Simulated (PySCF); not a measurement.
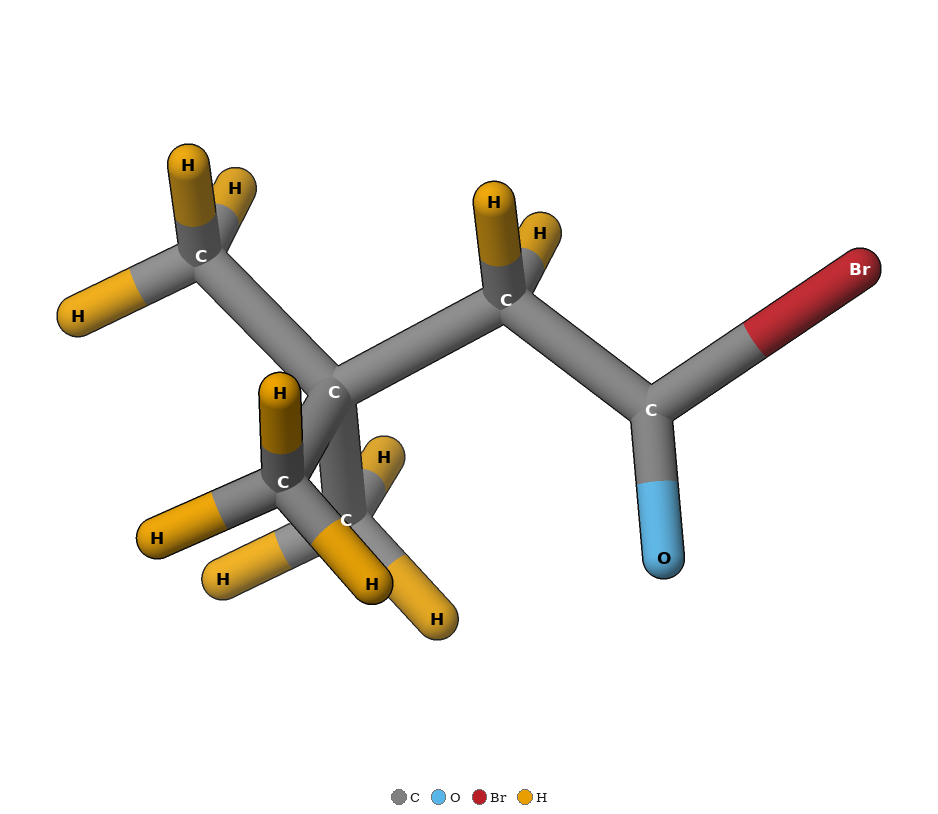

The geometry was computed by an optimisation with GFN2-xTB. No frequency run is at hand to confirm it as a minimum. Properties computed with PBE0/pcSseg-1, gas phase (PySCF 2.14.0).

Predict the main results.

The species is C6H11BrO (`CC(C)(C)CC(=O)Br`).
- dipole moment: 3.24 D
- HOMO energy (Kohn–Sham orbital): −8.04 eV
- LUMO energy (Kohn–Sham orbital): −1.14 eV
- HOMO–LUMO gap: 6.91 eV

The geometry is semi-empirical. Around Br such bond lengths and angles can be off by a tenth of an ångström or more and by several degrees, and values that hang on the shape move with them.

The PBE0/pcSseg-1 NMR shielding run behind this (19 atoms in its input) took 2.1 min of wall time on one thread (processor not recorded).
